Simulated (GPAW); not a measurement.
# Work function of Ti2NCl2 MXene monolayer at several levels, part 2 of 2

Wanted: work functions and dipole of Ti2NCl2 MXene monolayer, with the cost of each level.

GPAW 26.7.0; GPAW, PAW setups; layer in a repeated cell with vacuum, relaxation of atoms and in-plane cell (the session's first sound run).

So far, upper work function (eV): step 3 (the slab's potential, PBE, GPAW) 4.29; step 4 (self-consistent run: xc = "vdW-DF2", GPAW, PAW setups, GPAW) 4.80; step 5 (self-consistent run: xc = "revPBE") 4.18; step 6 (self-consistent run: xc = "RPBE") 4.18; step 7 (OptPBE vdW: xc = "optPBE-vdW", GPAW, PAW setups, GPAW) 4.56.

## (8) Self-consistent run: xc = "LDA"

Level of this step: GPAW, PAW setups; slab in vacuum (GPAW).

The same geometry under LDA, to see how far the functional moves the levels against the vacuum.

The input, run.py:

```python
import json
import numpy as np
from ase import Atoms
from gpaw import GPAW, PW

slab = Atoms(
    ['Cl', 'Ti', 'N', 'Ti', 'Cl'],
    positions=[
        [-0.00000, 1.85358, 7.00000],
        [1.60525, 0.92679, 8.69185],
        [0.00000, 0.00000, 9.71821],
        [-0.00000, 1.85358, 10.74458],
        [1.60525, 0.92679, 12.43644]],
    cell=[[3.2105, -0.0, 0.0], [-1.60525, 2.78038, 0.0], [0.0, 0.0, 19.4364]],
    pbc=[True, True, False])

slab.calc = GPAW(mode=PW(500), xc='LDA', kpts={'size': (12, 12, 1), 'gamma': True},
                 occupations={'name': 'fermi-dirac', 'width': 0.05}, nbands='160%',
                 convergence={'density': 1e-05}, maxiter=200,
                 poissonsolver={'dipolelayer': 'xy'},
                 symmetry={'tolerance': 1e-3}, txt='slab.txt')
result = {}
energy = slab.get_potential_energy()
fermi = slab.calc.get_fermi_level()
v = slab.calc.get_electrostatic_potential().mean((0, 1)) - fermi
n = slab.calc.get_pseudo_density().mean((0, 1))
L = slab.cell[2, 2]
z = np.arange(len(v)) * L / len(v)
low, high = slab.positions[:, 2].min(), slab.positions[:, 2].max()
below, above = np.interp([low - 4.8, high + 4.8], z, v)
slopes = [np.interp(x, z, np.gradient(v, z)) for x in (low - 4.8, high + 4.8)]
eps = np.array([[slab.calc.get_eigenvalues(k, s) for k in range(len(slab.calc.get_ibz_k_points()))]
                for s in range(slab.calc.get_number_of_spins())]) - fermi
top, bottom = eps[eps < 0].max(), eps[eps > 0].min()
dipole = slab.get_dipole_moment()[2]
print(f'energy {energy:.4f} eV, Fermi level {fermi:.4f} eV, dipole {dipole:.5f} e A')
print(f'potential 4.8 A off the faces, from the Fermi level: lower {below:.4f} eV, upper {above:.4f} eV')
print(f'slope of the potential there: lower {slopes[0]:.5f}, upper {slopes[1]:.5f} eV/A')
print(f'nearest levels on the mesh: {top:.4f} and {bottom:.4f} eV')
print('magnetic moment', round(slab.get_magnetic_moment(), 3))
result.update(energy=energy, fermi=fermi, dipole=dipole, below=below, above=above, slopes=slopes, edges=[top, bottom],
              z=z.tolist(), v=v.tolist(), n=n.tolist(), positions=slab.positions.tolist(),
              forces=slab.get_forces(apply_constraint=False).tolist(), moments=slab.get_magnetic_moments().tolist())
json.dump(result, open('result.json', 'w'))
```

The run is started by

```console
> OMP_NUM_THREADS=1 OPENBLAS_NUM_THREADS=1 python run.py
```

Log:

```text
energy -36.9917 eV, Fermi level 0.9218 eV, dipole 0.00055 e A
potential 4.8 A off the faces, from the Fermi level: lower 4.5794 eV, upper 4.5685 eV
slope of the potential there: lower -0.00030, upper 0.00030 eV/A
nearest levels on the mesh: -0.0227 and 0.0082 eV
magnetic moment 0.0
```

Wall time 54 s (1 thread of Intel Xeon Platinum 8488C (Sapphire Rapids), shared host); peak memory 0.25 GiB.

This step gave:

| Property | Result |
| --- | --- |
| dipole along the normal | 5.48e-4 e·Å |
| levels nearest the Fermi level on the mesh | -0.02274, 0.008229 eV from the Fermi level |
| upper work function | 4.568 eV |
| lower work function | 4.579 eV |

The electrostatic potential energy of an electron (without an applied field's), less the Fermi level, planar mean oscillates, so the rows of the table below give means over windows of 1.57 Å about each position, cut where the curve ends. Its maxima inside the range that stand out by 2 % of the span (Å: eV): 7.8: -3.70, 9.3: -9.42, 10.1: -9.42, 11.7: -3.71. Its minima: 7.0: -19.0, 8.7: -16.8, 9.7: -14.1, 10.7: -16.8, 12.4: -19.0.

Table of electrostatic potential energy of an electron (without an applied field's), less the Fermi level, planar mean by z; means over each step:

```csv
z (Å),"electrostatic potential energy of an electron (without an applied field's), less the Fermi level, planar mean (eV)"
0.79,4.58
2.35,4.58
3.92,4.58
5.49,3.77
7.06,-9.54
8.63,-11.3
10.20,-12.9
11.77,-9.76
13.34,-0.764
14.91,4.54
16.48,4.57
18.05,4.57
```

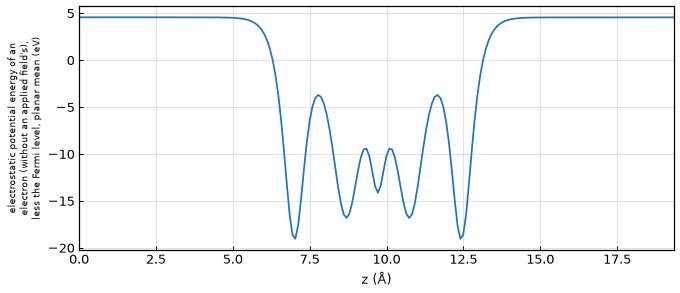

Electrostatic potential energy of an electron (without an applied field's), less the Fermi level, planar mean against z.

The upper face's work function is 4.568 eV, against 4.289 eV in the first plane-wave PBE run at this geometry.

## (9) Real-space grid: mode = "fd"

A real-space grid is a second complete basis, so it checks the plane-wave result.

run.py: that of step 8 with these lines changed.

```diff
@@ -3,3 +3,3 @@
 from ase import Atoms
-from gpaw import GPAW, PW
+from gpaw import GPAW
 
@@ -16,3 +16,3 @@
 
-slab.calc = GPAW(mode=PW(500), xc='LDA', kpts={'size': (12, 12, 1), 'gamma': True},
+slab.calc = GPAW(mode='fd', h=0.18, xc='PBE', kpts={'size': (12, 12, 1), 'gamma': True},
                  occupations={'name': 'fermi-dirac', 'width': 0.05}, nbands='160%',
```

Log:

```text
energy -33.6826 eV, Fermi level -4.2951 eV, dipole 0.00052 e A
potential 4.8 A off the faces, from the Fermi level: lower 4.3006 eV, upper 4.2896 eV
slope of the potential there: lower -0.00002, upper 0.00002 eV/A
nearest levels on the mesh: -0.0178 and 0.0073 eV
magnetic moment 0.0
```

It took 2.6 min on 1 thread; peak memory 0.61 GiB.

Numbers from this step:

| Item | Value |
| --- | --- |
| dipole along the normal | 5.21e-4 e·Å |
| levels nearest the Fermi level on the mesh | -0.01779, 0.007290 eV from the Fermi level |
| upper work function | 4.290 eV |
| lower work function | 4.301 eV |

The upper face's work function is 4.290 eV, against 4.289 eV in the first plane-wave PBE run at this geometry.

## (10) Atomic orbitals: mode = "lcao"

Atom-centred orbitals end a few angstrom from the surface, which tests how much the density's tail matters.

run.py: that of step 9 with these lines changed.

```diff
@@ -16,4 +16,4 @@
 
-slab.calc = GPAW(mode='fd', h=0.18, xc='PBE', kpts={'size': (12, 12, 1), 'gamma': True},
-                 occupations={'name': 'fermi-dirac', 'width': 0.05}, nbands='160%',
+slab.calc = GPAW(mode='lcao', basis='dzp', h=0.18, xc='PBE', kpts={'size': (12, 12, 1), 'gamma': True},
+                 occupations={'name': 'fermi-dirac', 'width': 0.05}, nbands='120%',
                  convergence={'density': 1e-05}, maxiter=200,
```

Log:

```text
energy -32.5306 eV, Fermi level -4.3495 eV, dipole 0.00052 e A
potential 4.8 A off the faces, from the Fermi level: lower 4.3550 eV, upper 4.3441 eV
slope of the potential there: lower -0.00000, upper -0.00000 eV/A
nearest levels on the mesh: -0.0174 and 0.0099 eV
magnetic moment 0.0
```

Wall time 4.2 min (1 thread); peak memory 0.3 GiB.

Numbers from this step:

```yaml
levels_nearest_the_fermi_level_on_the_mesh: -0.01736, 0.009938 eV from the Fermi level
upper_work_function: 4.344 eV
lower_work_function: 4.355 eV
```

The upper face's work function is 4.344 eV, against 4.289 eV in the first plane-wave PBE run at this geometry.

## (11) The ladder

Times are for 1 thread of Intel Xeon Platinum 8488C (Sapphire Rapids), shared host. Results by setting:

```csv
no.,run,upper work function (eV),lower work function (eV),time,memory (GiB)
1,pw,4.289,4.300,62 s,0.25
2,vdW DF2,4.801,4.811,72 s,0.43
3,revPBE,4.180,4.191,60 s,0.25
4,RPBE,4.181,4.192,61 s,0.25
5,optPBE vdW,4.561,4.572,77 s,0.43
6,LDA,4.568,4.579,54 s,0.25
7,fd,4.290,4.301,2.6 min,0.61
8,lcao,4.344,4.355,4.2 min,0.3
```

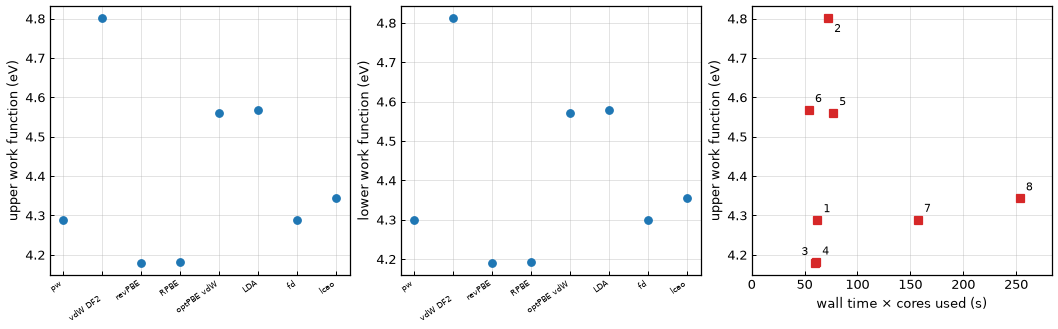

The series as plots; the last panel sets the first result against cost, with the runs numbered as in the table.

## (12) Side by side

Results and costs are gathered.

This step: comparison of work functions, dipole and cost (GPAW 26.7.0).

Ladder, by row:

```csv
step,code,"work function, upper (eV)","work function, lower (eV)",dipole (e Å),wall time (s),peak memory (GiB),threads
pw,GPAW,4.289,4.3,5.46e-4,61.98,0.25,1
vdW-DF2,GPAW,4.801,4.811,5.44e-4,72.06,0.43,1
revPBE,GPAW,4.18,4.191,5.46e-4,59.53,0.25,1
RPBE,GPAW,4.181,4.192,5.46e-4,60.8,0.25,1
optPBE-vdW,GPAW,4.561,4.572,5.45e-4,76.87,0.43,1
LDA,GPAW,4.568,4.579,5.48e-4,53.94,0.25,1
fd,GPAW,4.29,4.301,5.21e-4,157,0.61,1
lcao,GPAW,4.344,4.355,5.21e-4,253.3,0.3,1
```

## (13) A changed run

One more run, with changed settings.

This step: GPAW, PAW setups; slab in vacuum (GPAW 26.7.0).

run.py: that of step 10 with these lines changed.

```diff
@@ -3,3 +3,3 @@
 from ase import Atoms
-from gpaw import GPAW
+from gpaw import GPAW, PW
 
@@ -16,5 +16,5 @@
 
-slab.calc = GPAW(mode='lcao', basis='dzp', h=0.18, xc='PBE', kpts={'size': (12, 12, 1), 'gamma': True},
-                 occupations={'name': 'fermi-dirac', 'width': 0.05}, nbands='120%',
-                 convergence={'density': 1e-05}, maxiter=200,
+slab.calc = GPAW(mode=PW(500), xc='pbe96', kpts={'size': (12, 12, 1), 'gamma': True},
+                 occupations={'name': 'fermi-dirac', 'width': 0.05}, nbands='160%',
+                 convergence={'density': 1e-05}, maxiter=75,
                  poissonsolver={'dipolelayer': 'xy'},
```

Log:

```text
NameError: Unknown functional: pbe96.
```

Run time: 0.63 s. Hardware: 1 thread; peak memory 0.1 GiB.

The program refused the input before any cycle.

The program's message: “NameError: Unknown functional: pbe96.”

The change that led to it: xc = "pbe96".

## (14) Outcome

```
work function, upper and lower face : 4.289 and 4.300 eV
dipole along the normal             : 5.5e-4 e Å
```

What this shows: With plane waves and PBE the work function is 4.29 eV on the upper face and 4.30 eV on the lower. Over the sound runs of the table the upper face's work function spans 4.180 (revPBE) to 4.801 eV (vdW-DF2). The starting lattice was a guess from atomic radii; the relaxation moved it by 6 %. The small printed dipole stands for a step of -11 meV from the lower to the upper face, and the probes find -11 meV; values this small are near the numerical noise of both. The cell holds an odd number of electrons, so without spin polarisation it must come out metallic and without a moment, whatever its true state. The layer's cell and atoms come from the relaxation; spin-orbit coupling and temperature are left out.

[Logs are printed without paths, hosts, clocks, repeated set-up lines and the standing remarks that a program may print on its own settings, such as how far it seeks lower states.]

[Hosts, paths, dates, database ids (printed as entryN), source tags and the programs' standing remarks are cut or masked in the printed files.]
